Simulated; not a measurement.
# H_i (antibonding, by N) in GaN (F-43m), charge 0

How does the lattice of GaN (F-43m) respond to H_i (antibonding, by N) at charge 0, and which states lie at the filling edge? The model is a cell of 54 host atoms with 1 H put in.

Main program and level: unnamed code; plane-wave PAW DFT, r2SCAN; relaxation of all atoms of a supercell; PAW set soft_1.

## 1. Set-up

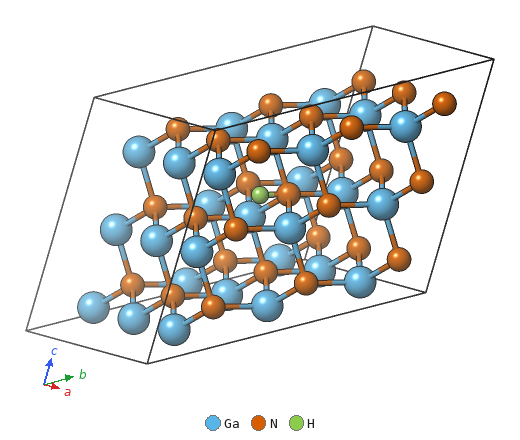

The starting structure, seen slightly off an axis (gallium blue, nitrogen orange, hydrogen green).

The cell holds 55 atoms: 27 Ga, 27 N and 1 H. Its edges and angles: a = 9.542 Å, b = 9.542 Å, c = 9.542 Å, α = 60.0°, β = 60.0°, γ = 60.0°. It derives from GaN (space group F-43m). Nearest the centre at fractional (0.461, 0.284, 0.461): H55 at 0.00 Å, N28 at 1.03 Å, Ga29 at 1.88 Å, Ga45 at 1.88 Å, Ga27 at 1.88 Å, N40 at 2.41 Å, N24 at 2.41 Å, N22 at 2.41 Å.

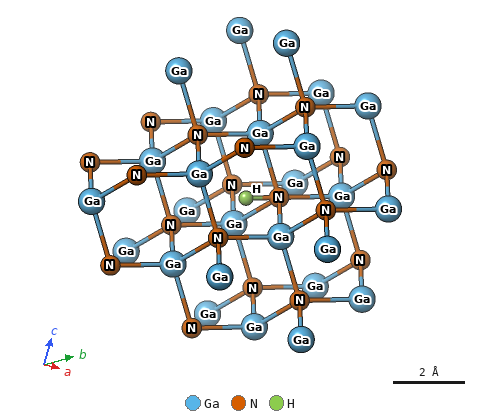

The atoms within 5 Å of the centre.

As a file:

```xyz
55
Lattice="0.0000 6.7473 6.7473 6.7473 0.0000 6.7473 6.7473 6.7473 0.0000" Properties=species:S:1:pos:R:3 pbc="T T T"
Ga    0.0000    0.0000    0.0000
N     1.1245    1.1245    1.1245
Ga    2.2491    2.2491    0.0000
N     3.3736    3.3736    1.1245
Ga    4.4982    4.4982    0.0000
N     5.6227    5.6227    1.1245
Ga    2.2491    0.0000    2.2491
N     3.3736    1.1245    3.3736
Ga    4.4982    2.2491    2.2491
N     5.6227    3.3736    3.3736
Ga    6.7473    4.4982    2.2491
N     7.8718    5.6227    3.3736
Ga    4.4982    0.0000    4.4982
N     5.6227    1.1245    5.6227
Ga    6.7473    2.2491    4.4982
N     7.8718    3.3736    5.6227
Ga    8.9964    4.4982    4.4982
N    10.1209    5.6227    5.6227
Ga    0.0000    2.2491    2.2491
N     1.1245    3.3736    3.3736
Ga    2.2491    4.4982    2.2491
N     3.3736    5.6227    3.3736
Ga    4.4982    6.7473    2.2491
N     5.6227    7.8718    3.3736
Ga    2.2491    2.2491    4.4982
N     3.3736    3.3736    5.6227
Ga    4.4982    4.4982    4.4982
N     5.6227    5.6227    5.6227
Ga    6.7473    6.7473    4.4982
N     7.8718    7.8718    5.6227
Ga    4.4982    2.2491    6.7473
N     5.6227    3.3736    7.8718
Ga    6.7473    4.4982    6.7473
N     7.8718    5.6227    7.8718
Ga    8.9964    6.7473    6.7473
N    10.1209    7.8718    7.8718
Ga    0.0000    4.4982    4.4982
N     1.1245    5.6227    5.6227
Ga    2.2491    6.7473    4.4982
N     3.3736    7.8718    5.6227
Ga    4.4982    8.9964    4.4982
N     5.6227   10.1209    5.6227
Ga    2.2491    4.4982    6.7473
N     3.3736    5.6227    7.8718
Ga    4.4982    6.7473    6.7473
N     5.6227    7.8718    7.8718
Ga    6.7473    8.9964    6.7473
N     7.8718   10.1209    7.8718
Ga    4.4982    4.4982    8.9964
N     5.6227    5.6227   10.1209
Ga    6.7473    6.7473    8.9964
N     7.8718    7.8718   10.1209
Ga    8.9964    8.9964    8.9964
N    10.1209   10.1209   10.1209
H     5.0281    6.2174    5.0281
```

Known beforehand: the electronic dielectric constant, 6.00, and the static one, 10.56, computed on the host (DFPT, PBEsol, on the r2SCAN cell), and a cell off the functional's own equilibrium shifts the ionic part.

The cell's shortest repeat is 9.5 Å.

The run is spin-polarised, with the moment locked to 1 μB.

## 2. Geometry, r2SCAN

Random displacements of about 0.05 Å break the site symmetry at the start, so that the relaxation can reach a distorted minimum if there is one. Forces are taken on a 2×2×2 shifted mesh. The electron count is odd, so at least one spin is unpaired; this run locks the moment at 1 μB.

File q0_M1.relax/input.yaml:

```yaml
crystal:
  lattice:
    - [0.0, 2.24909694, 2.24909694]
    - [2.24909694, 0.0, 2.24909694]
    - [2.24909694, 2.24909694, 0.0]
  atoms:
    - { symbol: Ga, position: [0.0, 0.0, 0.0] }
    - { symbol: "N", position: [0.25, 0.25, 0.25] }
  supercell: [3, 3, 3]
  defects:
    - { interstitial: { symbol: H, position: [0.460735, 0.284462, 0.460735] } }
basis:
  ecutwfc: 500
  xc_grid: 2
hamiltonian:
  xc: r2scan
  pseudopotentials: { kind: paw, paw: { folder: soft_1 } }
kpoints:
  mp_grid: { grid: [2, 2, 2], shift: [0.5, 0.5, 0.5] }
magnetization:
  spin_polarized: true
  initial_magnetization: 1
  spin_locking: { lock_magnetization: hard }
scf:
  occupations: { method: fixed }
  max_iter: 80
output:
  forces: true
  charged_corrections:
    epsilon: 6.0
    static_epsilon: 10.56
    defect_position: [0.460735, 0.284462, 0.460735]
relax:
  f_tol: 0.02
  max_steps: 60
  random_displacement: { amplitude: 0.05, seed: 87 }
checkpoint:
  write: "../q0_M1.relax.run"
  compress: false
  write_wavefunctions: false
  write_every: 100000
```

Command:

```console
dft run input.yaml --threads 8 --pin off --max-ram 18841MiB --backend cpu --events-out ev --progress --plain --runs-dir out
```

Numbers of over 12 decimals in the logs are rounded to 6 here.

Log:

```text
[... repeated set-up lines and file paths are left out, and long positions are rounded to six places ...]
Warning: This run holds its total moment fixed (magnetization.spin_locking.lock_magnetization: hard) and mixes its density by anderson or broyden (scf.mixing.algorithm, typed or taken by auto). [...]
Engine: dft, aarch64-unknown-linux-gnu
Pseudopotentials: kind: paw
Pseudopotential: Ga, paw, valence charge 13, recommended cutoff 500 eV (meta_gga), soft_1/Ga.paw
Pseudopotential: N, paw, valence charge 5, recommended cutoff 500 eV (meta_gga), soft_1/N.paw
Pseudopotential: H, paw, valence charge 1, recommended cutoff 500 eV (meta_gga), soft_1/H.paw
Functional definition: r2SCAN
  parameter k0 = 0.174
  parameter k1 = 0.065
  parameter a1 = 4.9479
  exchange = r2scan_x(k0 = k0, k1 = k1, a1 = a1)
  correlation = r2scan_c
Crystal: 55 atoms, lattice volume = 614.353 Å³
Basis set: ecut = 500 eV, 15593 PW (Γ), exchange–correlation on 144×144×144 points (8 copies of the dense FFT grid, shifted against one another)
Bands: 299, of which v1, the nominal top of the filled ones, is band 244 counted from 1 (243 counted from 0)
Symmetry: 1 space group operations
k-points: 4 of 8 (time reversal used)
Non-local potential: Ga, projectors of the file, l = 0: 2, l = 1: 2, l = 2: 3, l = 3: 1
Non-local potential: N, projectors of the file, l = 0: 2, l = 1: 2, l = 2: 1
Non-local potential: H, projectors of the file, l = 0: 2, l = 1: 1
PAW form: soft (Blöchl's): semilocal exchange-correlation on the pseudo side does not see the compensation charge
PAW frozen core: Ga, regenerated for the run's functional (the file was generated under x = pbe(κ = 0.804, μ = 0.219515), c = pbe(β = 0.066725))
PAW frozen core: N, regenerated for the run's functional (the file was generated under x = pbe(κ = 0.804, μ = 0.219515), c = pbe(β = 0.066725))
PAW one-centre angular grid: Ga, 590 points (default); XC on 160 Gauss nodes
PAW one-centre angular grid: N, 302 points (default); XC on 160 Gauss nodes
PAW one-centre angular grid: H, 302 points (default); XC on 160 Gauss nodes
Initial density: superposition of atomic densities (chi_scale 0.1, normalization cell, long waves kept (reshape's long-wave potential 0.04 eV rms))
Starting moments: Σ|m| = 1 μB on 55 of 55 sites
Initial wavefunctions: pseudopotential atomic-orbital guess
Functional: x = r2scan, c = r2scan; τ floored in thin density (d = 2e-4 eV/Å³)
SCF iter   1: F=—  HF=-112786.417406 eV  |F-HF|=—  |Δ(HF+E_count)|=         —  Δρ=5.94e-2 (↑5.71e-2 ↓5.94e-2)  dr2=6.87e1  dr2_τ=1.98e0  dr2_m=2.52e-2  M=1.000 μB ∫|m|=1.038 μB  β_m=1.20  ethr=3.10e-3  ⟨swp⟩=4.2  Hψ=6327  notcnv=0  defer=401
preconditioner: auto → Resta (q_TF=auto, 2.625 Å⁻¹)  ε∞=4.4  [insulator: Δε(μ)=0.584 eV  Ē_g=17.940 eV  n_scr=168 (ndim 8)  ℏωp=33.1 eV  f_vac=0.000  ε∞_Penn≈4.4]
spin=Collinear: Resta preconditioning applied to the charge; magnetization (m = ρ↑ − ρ↓) channel mixes plain (no charge-response kernel on spin).
SCF iter   2: F=—  HF=-112774.901515 eV  |F-HF|=—  |Δ(HF+E_count)|=    1.15e1  Δρ=3.72e-2 (↑3.72e-2 ↓3.66e-2)  dr2=2.43e1  dr2_τ=1.01e-1  dr2_m=9.53e-4  M=1.000 μB ∫|m|=1.075 μB  β_m=1.20  ethr=3.10e-3  ⟨swp⟩=2.0  Hψ=4097  notcnv=0  defer=409  κ⁻¹=1.0e0(r=1)
SCF iter   3: F=—  HF=-112772.819730 eV  |F-HF|=—  |Δ(HF+E_count)|=    2.08e0  Δρ=1.71e-2 (↑1.66e-2 ↓1.71e-2)  dr2=3.81e0  dr2_τ=2.26e-2  dr2_m=1.05e-3  M=1.000 μB ∫|m|=1.089 μB  β_m=1.20  ethr=3.10e-3  ⟨swp⟩=2.1  Hψ=3957  notcnv=0  defer=418  κ⁻¹=7.5e-2(r=2)
SCF iter   4: F=—  HF=-112772.787871 eV  |F-HF|=—  |Δ(HF+E_count)|=   3.19e-2  Δρ=9.52e-3 (↑9.52e-3 ↓9.28e-3)  dr2=1.20e0  dr2_τ=1.16e-2  dr2_m=2.67e-4  M=1.000 μB ∫|m|=1.086 μB  β_m=1.20  ethr=7.82e-4  ⟨swp⟩=2.0  Hψ=2712  notcnv=0  defer=425  κ⁻¹=9.8e-3(r=3)
SCF iter   5: F=—  HF=-112772.716833 eV  |F-HF|=—  |Δ(HF+E_count)|=   7.10e-2  Δρ=2.44e-3 (↑2.44e-3 ↓2.04e-3)  dr2=5.77e-2  dr2_τ=4.80e-4  dr2_m=5.78e-4  M=1.000 μB ∫|m|=1.081 μB  β_m=1.20  ethr=2.46e-4  ⟨swp⟩=2.1  Hψ=2821  notcnv=0  defer=427  κ⁻¹=2.6e-4(r=4)
SCF iter   6: F=—  HF=-112772.749968 eV  |F-HF|=—  |Δ(HF+E_count)|=   3.31e-2  Δρ=1.76e-3 (↑1.49e-3 ↓1.76e-3)  dr2=2.74e-2  dr2_τ=1.62e-4  dr2_m=1.79e-4  M=1.000 μB ∫|m|=1.090 μB  β_m=1.20  ethr=1.18e-5  ⟨swp⟩=2.1  Hψ=3307  notcnv=0  defer=428  κ⁻¹=2.2e-4(r=5)
SCF iter   7: F=—  HF=-112772.771419 eV  |F-HF|=—  |Δ(HF+E_count)|=   2.15e-2  Δρ=5.03e-4 (↑5.03e-4 ↓4.07e-4)  dr2=2.62e-3  dr2_τ=2.57e-5  dr2_m=8.90e-5  M=1.000 μB ∫|m|=1.092 μB  β_m=1.20  ethr=5.62e-6  ⟨swp⟩=2.2  Hψ=3956  notcnv=0  defer=428  κ⁻¹=3.6e-5(r=6)
SCF iter   8: F=—  HF=-112772.771379 eV  |F-HF|=—  |Δ(HF+E_count)|=   3.93e-5  Δρ=1.69e-4 (↑1.69e-4 ↓1.64e-4)  dr2=3.73e-4  dr2_τ=4.23e-6  dr2_m=3.52e-6  M=1.000 μB ∫|m|=1.087 μB  β_m=1.20  ethr=5.39e-7  ⟨swp⟩=2.0  Hψ=4356  notcnv=0  defer=428  κ⁻¹=1.5e-5(r=7)
SCF iter   9: F=—  HF=-112772.771666 eV  |F-HF|=—  |Δ(HF+E_count)|=   2.87e-4  Δρ=9.42e-5 (↑8.53e-5 ↓9.42e-5)  dr2=6.77e-5  dr2_τ=1.14e-6  dr2_m=2.76e-6  M=1.000 μB ∫|m|=1.087 μB  β_m=1.20  ethr=7.67e-8  ⟨swp⟩=3.0  Hψ=3945  notcnv=0  defer=428  κ⁻¹=2.1e-6(r=8)
[...]
relax step   3: F+E_penalty+E_count = -112774.67897509 eV  Δ(F+E_penalty+E_count) = -4.683e-1 eV  max|allowed force component| = 2.499e-1 eV/Å  Δτ_max = 0.0889 Å  (8 SCF iters, dr2 threshold 9.61e-5 eV, accepted)
relax step   4: F+E_penalty+E_count = -112774.71035456 eV  Δ(F+E_penalty+E_count) = -3.138e-2 eV  max|allowed force component| = 9.097e-2 eV/Å  Δτ_max = 0.0437 Å  (8 SCF iters, dr2 threshold 3.90e-6 eV, accepted)
relax step   5: F+E_penalty+E_count = -112774.71271356 eV  Δ(F+E_penalty+E_count) = -2.359e-3 eV  max|allowed force component| = 1.932e-1 eV/Å  Δτ_max = 0.0347 Å  (8 SCF iters, dr2 threshold 5.17e-7 eV, accepted)
relax step   6: F+E_penalty+E_count = -112774.71460882 eV  Δ(F+E_penalty+E_count) = -1.895e-3 eV  max|allowed force component| = 5.235e-2 eV/Å  Δτ_max = 0.0134 Å  (6 SCF iters, dr2 threshold 4.95e-6 eV, accepted)
[...]
relax step   7: F+E_penalty+E_count = -112774.71490047 eV  Δ(F+E_penalty+E_count) = -2.916e-4 eV  max|allowed force component| = 7.572e-3 eV/Å  Δτ_max = 0.0074 Å  (8 SCF iters, accepted)
NSCF: frozen V_eff on 4 k-points
the band table was solved once a step of the walk had ended and its energy, with any forces and stress, was formed, with the checks that follow a solve (9368 applications of the Hamiltonian). They found nothing against the state; [...]
iter 1 solved again at ethr=2.23e-12 eV; its pass at ethr=3.10e-3 eV (dr2=1.09e-8 eV) is discarded
SCF iter   1: F=—  HF=-112774.714900 eV  |F-HF|=—  |Δ(HF+E_count)|=         —  Δρ=8.19e-7 (↑8.19e-7 ↓7.68e-7)  dr2=1.09e-8  dr2_τ=1.06e-10  dr2_m=3.57e-10  M=1.000 μB ∫|m|=1.091 μB  β_m=1.20  ethr=2.23e-12  ⟨swp⟩=2.0  Hψ=7843  notcnv=0
SCF iter   2: F=-112774.714900 eV  HF=-112774.714900 eV  |F-HF|=4.53e-9  |Δ(HF+E_count)|=   4.39e-9  Δρ=5.81e-7 (↑5.72e-7 ↓5.81e-7)  dr2=6.44e-9  dr2_τ=4.66e-11  dr2_m=1.37e-11  M=1.000 μB ∫|m|=1.091 μB  ethr=2.23e-12  ⟨swp⟩=2.0  Hψ=4372  notcnv=0
SCF 8 converged in 2 iterations: F = -112774.714900 eV  dr2 = 6.44e-9
NSCF: frozen V_eff on 4 k-points
the band table was solved once a step of the walk had ended and its energy, with any forces and stress, was formed, with the checks that follow a solve (7151 applications of the Hamiltonian). They found nothing against the state; [...]
SCF converged after 2 iterations
Stability not checked: this state was not tested for a lower state beside it, because the mixer in use, unlike msr1, does not test its closes by its own steps (another_mixer; see scf.mixing.algorithm and scf.lower_state_search)
Magnetization: 1.0000 μB (244.0000 up, 243.0000 down)
Absolute magnetization: 1.0449 μB (∫|ρ↑−ρ↓|, with the PAW one-centre terms)
Spin contamination: 0.0004 ħ² per cell (⟨S²⟩ above its minimum at these occupations)
Per-site moments (μB) at R_I (Å): [(0.00182357, 0.802846), (0.017595, 0.802997), (0.00374758, 0.802915), [... 52 left out ...]
Free energy (F): -112774.714900 eV
Harris-Foulkes:  -112774.714900 eV  (|F-HF|=4.53e-9)
Internal energy: -112774.714900 eV  (E = F + TS)
E sigma→0 (E₀):  -112774.714900 eV
Fermi energy:    12.740636 (↑ 13.197191, ↓ 9.415922) eV
--- Per-component energies (eV) ---
  E_band       = -395.325876
  E_kinetic    = 6518.082769
  E_local      = -38138.719931  (includes V_loc(G=0)·N_el)
  E_nonlocal   = -1433.085398
  E_hartree    = 24223.889715
  E_xc         = -3141.820218
  E_vxc        = -3800.545496  (∫ρ·V_xc dr)
  E_paw        = -57812.651050  (= ΣΔE_a)
  E_vpaw       = -12196.335803  (= ΣTr[D̂ρ^β])
  E_aug_tail   = 0.000389  (compensation charges beyond the density's cutoff)
  E_vtau       = 207.498339  (kinetic-family band-sum trace: ∫τ·v_τ [+ j·A + Jᵃ·Aᵃ] dr)
  E_ewald      = -42971.980162
  E_core_change = -18.431014  (= ΣΔE_core)
  E_smearing   = -0.000000  (= −TS)
  E_closure    = -0.000000  (closes the sum)
  Σ components = -112774.714900   (vs F -112774.714900, Δ=0.00e0)
--- Forces (eV/Å), atoms counted from 1 ---
  atom   1  Ga     0.00025977     0.00009620     0.00030231
  atom   2  N      0.00116469    -0.00022034     0.00119626
  [... 19 atoms left out ...]
  atom  22  N     -0.00194945    -0.00244899    -0.00152253
  atom  23  Ga    -0.00109899     0.00084039     0.00037833
  atom  24  N      0.00278365     0.00139237    -0.00174090
  [... 2 atoms left out ...]
  atom  27  Ga     0.00137744     0.00683886     0.00122065
  atom  28  N     -0.00231254     0.00131079    -0.00161135
  atom  29  Ga    -0.00764241    -0.00135988     0.00153657
  [... 10 atoms left out ...]
  atom  40  N     -0.00220223     0.00152745     0.00279057
  atom  41  Ga    -0.00116004     0.00012750    -0.00084474
  [... 3 atoms left out ...]
  atom  45  Ga     0.00139213    -0.00094548    -0.00695926
  [... 9 atoms left out ...]
  atom  55  H     -0.00392823     0.00497756    -0.00466811
  max |Σ_I F_I| component: 4.18e-3 eV/Å
--- Band table (eV; the first three rows and the last of 8) ---
  k-point 0 ↑: bands = ["-8.0526", "-7.1670", "-6.7658", "-6.6200", [... 291 left out ...] "18.9746", "19.6396", "20.0151", "20.1474"]
  k-point 1 ↑: bands = ["-8.0417", "-7.0254", "-6.8763", "-6.7419", [... 291 left out ...] "19.0481", "19.1699", "19.4082", "19.6644"]
  [... further k-points left out ...]
--- Relaxed structure (7 steps of the walk, 7 accepted, 0 SCFs on fresh bases) ---
  F+E_penalty+E_count = -112774.71490047 eV   max|allowed force component| = 7.572e-3 eV/Å
  atoms:
    - { symbol: Ga, position: [-0.000925, 0.000381, 3.5539224281848694e-5] }
    - { symbol: N, position: [0.083077, 0.082526, 0.084041] }
    [... 19 atoms left out ...]
    - { symbol: N, position: [0.415240, 0.084377, 0.416206] }
    - { symbol: Ga, position: [0.330908, 0.000766, 0.667540] }
    - { symbol: N, position: [0.415239, 0.084292, 0.751119] }
    [... 2 atoms left out ...]
    - { symbol: Ga, position: [0.323935, 0.333845, 0.324916] }
    - { symbol: N, position: [0.425169, 0.389316, 0.426162] }
    - { symbol: Ga, position: [0.324087, 0.333770, 0.683908] }
    [... 10 atoms left out ...]
    - { symbol: N, position: [0.750149, 0.084295, 0.416205] }
    - { symbol: Ga, position: [0.666626, 0.000676, 0.667594] }
    [... 3 atoms left out ...]
    - { symbol: Ga, position: [0.682930, 0.333774, 0.325064] }
    [... 9 atoms left out ...]
    - { symbol: H, position: [0.469202, 0.256419, 0.470125] }
```

It took 9 min on 8 threads of Arm Neoverse V1, shared host; peak memory 8.7 GiB.

Relaxation path:

```tsv
step	energy less that of the first step (eV)	largest force component (eV/Å)
1	0.0000	2.4040
2	-1.4386	1.2401
3	-1.9070	0.2499
4	-1.9384	0.0910
5	-1.9407	0.1932
6	-1.9426	0.0523
7	-1.9429	0.0076
```

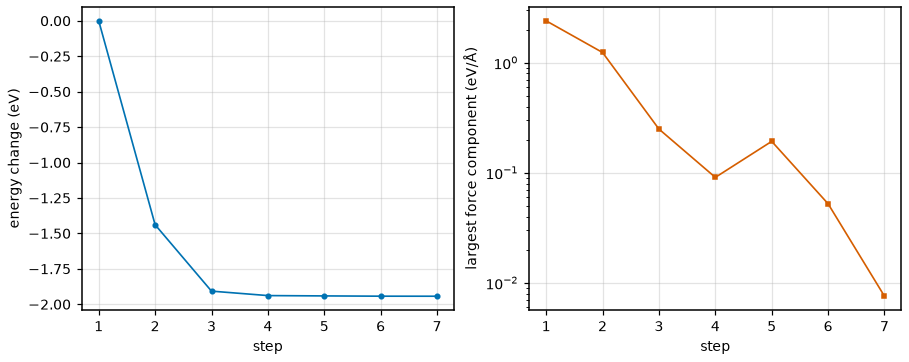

Energy and largest force along the relaxation.

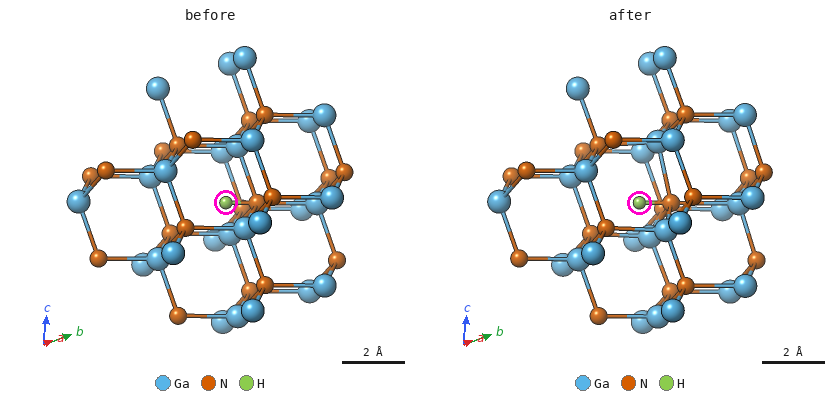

Before and after: the atoms that start within 5 Å of the centre. H55, which moves most, is ringed if it is among them.

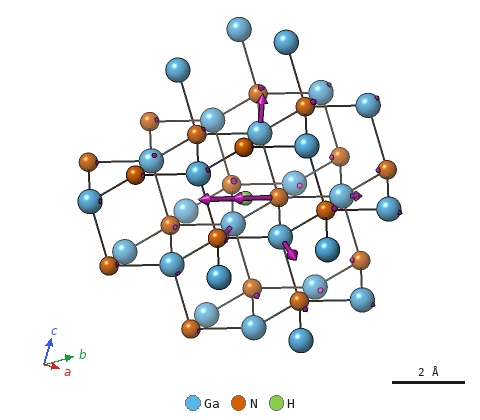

Displacements in the relaxation from the typed sites near the centre, exaggerated, the mean shift taken out; the longest in the cell stands for 0.21 Å.

The atoms that moved most (Å, from the sites as typed, ahead of the random displacement, the mean shift of all atoms taken out):

```tsv
atom	dx	dy	dz	length
H55	-0.126	0.120	-0.126	0.215
N28	-0.121	0.121	-0.121	0.209
Ga27	-0.053	-0.121	-0.054	0.142
Ga29	0.119	0.054	-0.053	0.141
Ga45	-0.053	0.053	0.119	0.141
Ga33	0.035	-0.036	0.035	0.061
N10	0.016	-0.022	-0.009	0.029
N30	0.022	0.009	0.016	0.029
```

The largest force component ends at 0.0076 eV/Å, within the tolerance of 0.02 eV/Å. The energy fell by 1.94 eV, counted from the randomly displaced start.

Neighbours of H55 at the end:

```tsv
atom	distance (Å)
N28	1.035
Ga27	2.064
Ga45	2.069
Ga29	2.069
N22	2.276
N40	2.283
N24	2.283
Ga39	2.716
Ga23	2.716
Ga41	2.722
```

## 3. Results

```yaml
charge: 0
total_moment: 1.00 μB, locked in the input
energy_gained_in_the_first_finished_relaxation_of_this_state_as_set_up: 1.94 eV, from the start as set up
largest_displacement_from_the_places_given_at_the_start: 0.21 Å
neighbours_of_h55: N 1.04, Ga 2.06, Ga 2.07, Ga 2.07, N 2.28, N 2.28, N 2.28 Å
```

In words: At charge 0 the cell relaxes by 1.94 eV from its start (a figure that depends in part on that start) in its first finished relaxation; after the last one (r2SCAN) atoms stand up to 0.21 Å from the places given at the start. The energy fell by 1.943 eV from the randomly displaced start; against the sites as typed, H55 ends farthest off, by 0.21 Å, once the mean shift is taken out. The character of the states at the filling edge was not obtained, because no run with that analysis finished for this charge. Limits: r2SCAN makes the gap too small and tends to spread out bound carriers.

[Logs are printed without paths, hosts, clocks, repeated set-up lines and the standing remarks that a program may print on its own settings, such as how far it seeks lower states.]

[Hosts, paths, dates, database ids (printed as entryN), source tags and the programs' standing remarks are cut or masked in the printed files.]

[A defect's name tells the site on which it was built; relaxed atoms can leave that site.]

[For some hosts the program warned that the k-mesh of the response run may be too coarse for force constants and the static dielectric constant; such warnings are not shown here.]
